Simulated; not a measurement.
**C4H11Ga···HCl: density, localisation and related maps**

The calculation's input:

```
crystal:
  periodic: [false, false, false]
  atoms:
    - { symbol: Ga, position_ang: [0.125646, -0.788353, -0.423664] }
    - { symbol: Cl, position_ang: [0.027112, 0.490624, 2.766399] }
    - { symbol: C, position_ang: [1.909563, -0.162702, -1.068131] }
    - { symbol: H, position_ang: [2.473347, -1.085944, -1.333448] }
    - { symbol: H, position_ang: [1.779781, 0.402311, -2.015994] }
    - { symbol: C, position_ang: [2.709833, 0.664205, -0.047444] }
    - { symbol: H, position_ang: [3.743698, 0.865873, -0.402045] }
    - { symbol: H, position_ang: [2.232352, 1.646451, 0.149546] }
    - { symbol: H, position_ang: [2.790149, 0.153707, 0.934802] }
    - { symbol: C, position_ang: [-1.641591, -0.237499, -1.171349] }
    - { symbol: H, position_ang: [-2.376788, -1.04688, -0.973805] }
    - { symbol: H, position_ang: [-1.968082, 0.616328, -0.532242] }
    - { symbol: C, position_ang: [-1.643901, 0.17236, -2.650634] }
    - { symbol: H, position_ang: [-2.646235, 0.516479, -2.987083] }
    - { symbol: H, position_ang: [-0.933714, 1.001039, -2.8543] }
    - { symbol: H, position_ang: [-1.354753, -0.667793, -3.316648] }
    - { symbol: H, position_ang: [0.131583, -1.856487, 0.742982] }
    - { symbol: H, position_ang: [0.108201, -0.738621, 2.223659] }
basis:
  gaussian: { orbitals: def2-SVP }
hamiltonian:
  xc: pbe
relax:
  f_tol: 0.03
  max_steps: 50
output:
  orbitals: {}
```

Command:

```sh
dft run input.yaml --threads 4 --pin off --max-ram 5120MiB --backend cpu --events-out ev --progress --plain --runs-dir out
```

The fields are those of the relaxed geometry.

These are results of RKS PBE/def2-SVP, not measurements.

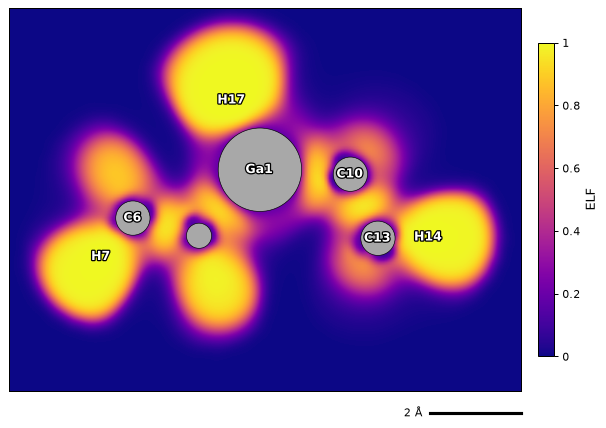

Figure 1. ELF on the plane of atoms C10, Ga1 and H17. Grey discs cover the atomic cores.

What do the fields say about this system?

Answer.
- The section cuts through Ga, C and H sites.
- C–C (1.53 Å): the ELF peaks at about 0.95 between the atoms, as expected for localised, covalent bonding.
- C–Ga (1.99 Å): the ELF peaks at about 0.90 in the valence shell of C, 0.7 Å from its nucleus, and is about 0.60 at the midpoint.
- C–H (1.11 Å): the ELF climbs to about 1 towards the hydrogen, as it does in any bond to H; an ordinary covalent bond to hydrogen.
- Ga–H (1.65 Å): the ELF climbs to about 1 towards the hydrogen.

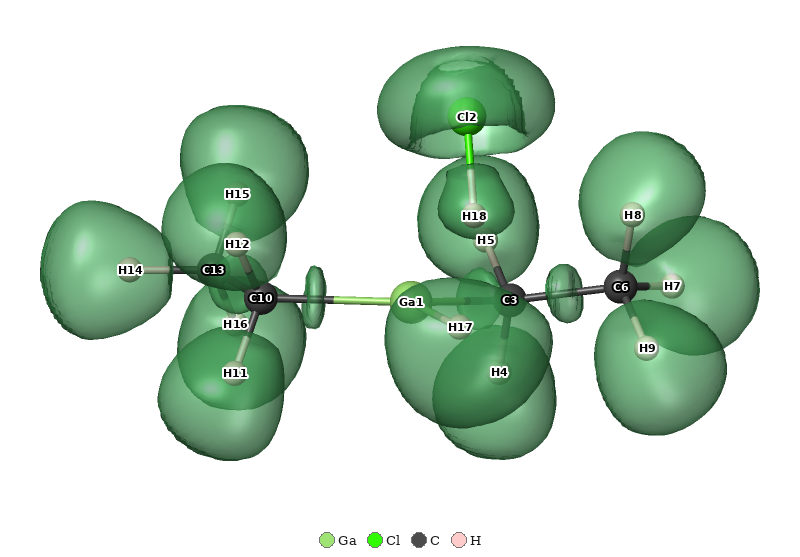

Figure 2. Isosurface of the ELF at 0.85 (green), seen from one side. Only the valence region is drawn (cores and ρ < 0.01 e/Å³ removed).

Identify the bonds, lone pairs and shells in this picture.

Answer. At this value the surface marks out two regions between bonded C–C atoms (shared pairs), twelve regions around hydrogen nuclei, two lobes of the valence shell of C pointing towards Ga (polar bonds) and one region wrapped around Cl (its valence shell).


H17···H18 (1.51 Å): the ELF is about 0.65 at the midpoint and 0.45 at its lowest between the atoms.

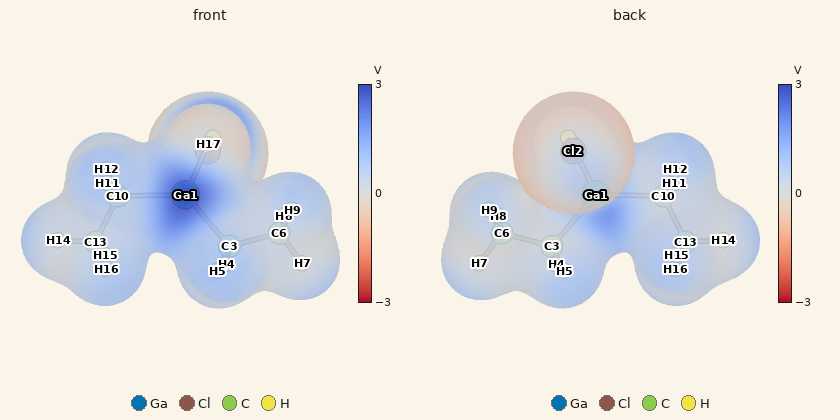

Figure 3. The molecular electrostatic potential painted on the density surface at 0.004 e/bohr³, seen from the front and from behind; the colour scale runs from red (negative) to blue (positive).

Describe the electrostatic potential map.

Answer. The most negative region (about −0.5 V) lies over Cl2, the most positive (about +2.7 V) over Ga1. Cl2 shows a σ-hole: about +0.5 V at the tip opposite its bond, against about −0.3 V on its flanks.

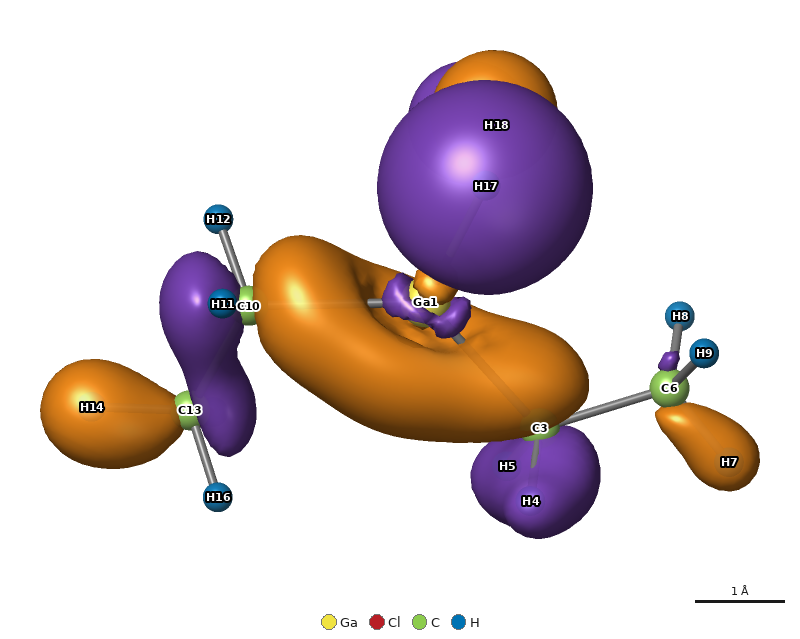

Figure 4. The HOMO−1 at ±0.1 Å⁻³ᐟ² (orange and purple are the two phases), seen across its widest extent.

What is the character of this orbital?

Answer. It lies mainly on H17 (about 25 %), Ga1 (about 25 %), C3 (about 10 %), C10 (about 10 %) and Cl2 (about 10 %). Its energy is −6.54 eV.

The PBE/def2-SVP relaxation behind this (18 atoms in its input) took 21 s of wall time on 4 threads of AMD EPYC 9R45 (Zen 5), with a peak memory of 0.27 GiB. The host was shared, and the program was a development build.
